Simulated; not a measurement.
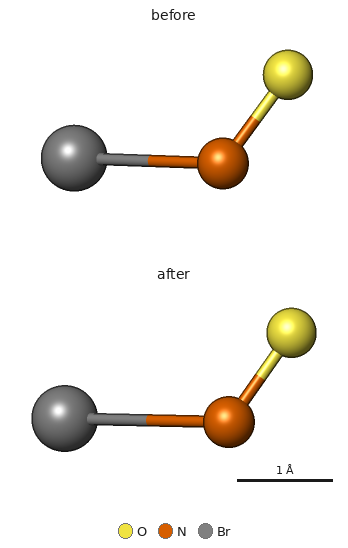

The structure of NOBr (coarse preliminary run) before (top) and after (bottom) a relaxation, at one scale.

The picture is a ball-and-stick view, seen at a tilt.

The start comes from a force field.

The calculation used RKS PBE-D4/def2-SVP.

The input:
```yaml
crystal:
  periodic: [false, false, false]
  atoms:
    - {symbol: O, position_ang: [0.940720, -0.638530, 0.448830]}
    - {symbol: N, position_ang: [-0.074760, -0.582070, -0.103500]}
    - {symbol: Br, position_ang: [-0.865960, 1.220600, -0.345330]}
basis:
  gaussian: {orbitals: def2-SVP}
hamiltonian: {xc: pbe, dispersion: d4}
relax: {f_tol: 0.03, max_steps: 200}
```

Launched with:
```bash
dft run in.yaml --threads 4 --pin off --events-out ev --progress --plain --max-ram 10444MiB
```

What changed between the two?

After 4 geometry steps the energy has fallen by 3.52 kcal/mol. Largest force component: 1.7 eV/Å at the start, 0.029 eV/Å at the end. The largest move after the best rigid fit is that of Br3, 0.12 Å. By element the largest moves are Br 0.12 Å, N 0.08 Å, O 0.04 Å. Near-neighbour distances that change, for instance: N2–Br3 1.983 → 2.182 Å, O1–N2 1.157 → 1.147 Å.

Time and hardware: the run behind this (3 atoms in its input) needed 2.5 s of wall time on 4 threads of Arm Neoverse V1. The host was shared with other jobs. The program was a development build.
